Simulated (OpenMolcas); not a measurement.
# Two attempts at GeNH3 (SMILES [NH2][GeH])

Wanted: the energy along one coordinate of GeNH3, RGE2/cc-pVDZ (RICD fitting, PCM ethanol).

The results are computed with OpenMolcas 26.06.

6 further runs of the same task are left out: 1 that didn't finish, 5 set aside as unsound or not needed.

## (1) The molecule

GeNH3 has 5 atoms, charge 0, and is taken as a singlet. As SMILES, `[NH2][GeH]`. The coordinates come from a PBE0-D4/def2-TZVP relaxation. This is one conformer, not always the lowest.

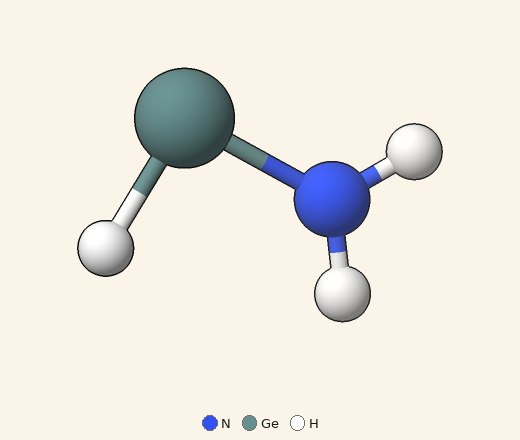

Viewed from a chosen angle; nitrogen blue, germanium teal, hydrogen white.

## (2) First attempt

Input file calc.inp:

```
* GeH3N Kohn-Sham DFT
>>> ForEach K in (1, 2, 3, 4, 5, 6, 7)

&GATEWAY
 Coord
 $CurrDir/point$K.xyz
 Basis
 cc-pVDZ
 Group
 NoSym
 RICD
 RF-Input
 PCM-Model
 Solvent=ethanol
 End of RF-Input

&SEWARD

&SCF
 KSDFT
 RGE2
 PrOrbitals
 1 1
 Multiplicity=1
>>> EndDo
```

Launch:

```
$ export MOLCAS_MEM=1860
$ pymolcas calc.inp > calc.log
```

Standard output:

```text
--- Start Module: gateway ---

                                              &GATEWAY

                       available to each process: 1.9 GB of memory, 1 thread

++    Symmetry information:
      ---------------------

                    Character Table for C1

                             E
                    a        1  x, y, xy, Rz, z, xz, Ry, yz, Rx, I
--

++    Basis set information:
      ----------------------

      Basis set label: N.CC-PVDZ.........

      Electronic valence basis set:
      ------------------
      Associated Effective Charge   7.000000 au
      Associated Actual Charge      7.000000 au
      Nuclear Model: Point charge

      Shell  nPrim  nBasis  Cartesian Spherical Contaminant
         s       9       3        X
         p       4       2        X
         d       1       1                 X

      Basis set label: GE.CC-PVDZ.........

[... 88 lines left out ...]
                   - CD Threshold:   1.00E-04

                   Integrals are discarded if absolute value <: 1.00E-14
                   Integral cutoff threshold is set to       <: 1.00E-16

            Nuclear Potential Energy            100.81921554 au

      Basis set specifications :
      Symmetry species         a
      Basis functions           56

--- Stop Module: seward /rc=_RC_ALL_IS_WELL_ ---

--- Start Module: scf ---

                                                &SCF

                       available to each process: 1.9 GB of memory, 1 thread

 Unidentified key word:Multiplicity
 >>>>> Input file for module SCF  <<<<<
KSDFT
RGE2
PrOrbitals
1 1
 ******   Error  *******
Multiplicity

 ###############################################################################
 ###    ERROR: Error in FindErrorLine                                        ###
 ###############################################################################
--- Stop Module: scf /rc=_RC_INPUT_ERROR_ ---

>>> END FOREACH

.####################.
.# User input error #.
.####################.

    Timing: Wall=1.06 User=0.89 System=0.16
```

Wall time 1.3 s (1 thread of Arm Neoverse V2, shared host); peak memory 0.23 GiB.

## (3) What went wrong

The job stopped with an error part of the way.

The log says `ERROR: Error in FindErrorLine`. The fault: the input text is malformed or holds a word that the program doesn't know (`Multiplicity=1`).

## (4) Try two

calc.inp: that of step 2 with these lines changed.

```diff
@@ -1,2 +1 @@
-* GeH3N Kohn-Sham DFT
 >>> ForEach K in (1, 2, 3, 4, 5, 6, 7)
@@ -22,4 +21,3 @@
  PrOrbitals
- 1 1
- Multiplicity=1
+ 0
 >>> EndDo
```

Launch:

```
$ export MOLCAS_MEM=1860
$ pymolcas calc.inp > calc.log
```

Standard output:

```text
--- Start Module: gateway ---
[...]
--- Stop Module: gateway /rc=_RC_ALL_IS_WELL_ ---
[...]
      Basis functions           56
[...]
       Convergence after  11 Iterations
[...]
::    Total KS-DFT energy                           -2131.5988554689
[...]
       Convergence after   9 Iterations
[...]
::    Total KS-DFT energy                           -2131.6116021188
[...]
       Convergence after   9 Iterations
[...]
::    Total KS-DFT energy                           -2131.6209963816
[...]
       Convergence after   9 Iterations
[...]
::    Total KS-DFT energy                           -2131.6206720705
[...]
       Convergence after   9 Iterations
[...]
::    Total KS-DFT energy                           -2131.6188157443
[...]
--- Start Module: seward ---
[...]
--- Stop Module: seward /rc=_RC_ALL_IS_WELL_ ---
--- Start Module: scf ---
[...]
       Convergence after   9 Iterations
[...]
::    Total KS-DFT energy                           -2131.6156959451
[...]
      Total spin, S                                     0.0000000000
[...]
      Total electronic charge=   42.000000
      Total            charge=   -0.000000
[...]
      Dipole Moment (debye):
      Origin of the operator (angstrom)=    0.9868    0.4106    0.3743
                   X= -1.3003E+00               Y= -2.5150E+00               Z=  9.2514E-03           Total=  2.8312E+00
      Quadrupole Moment (debye*angstrom):
[...]
--- Stop Module: scf /rc=_RC_ALL_IS_WELL_ ---
[...]
```

Wall time 29 s (1 thread of Arm Neoverse V2, shared host); peak memory 0.23 GiB.

The scan, from its lowest point:

```
H5–Ge2 (Å)  energy (kJ/mol)
     1.361             58.1
     1.441             24.7
     1.522              6.7
     1.602              0.0
     1.682              0.9
     1.762              5.7
     1.922             13.9
```

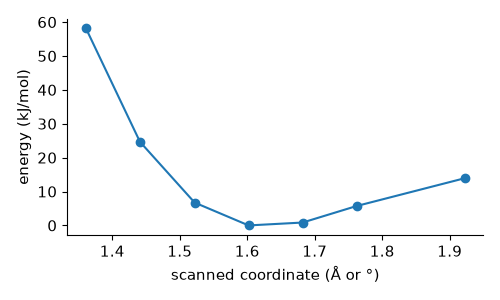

Energy along the scan.

## (5) What came out

Level: RGE2/cc-pVDZ (RICD fitting, PCM ethanol).

| quantity | value |
| --- | --- |
| lowest energy of the scan | -2131.62100 Eh |
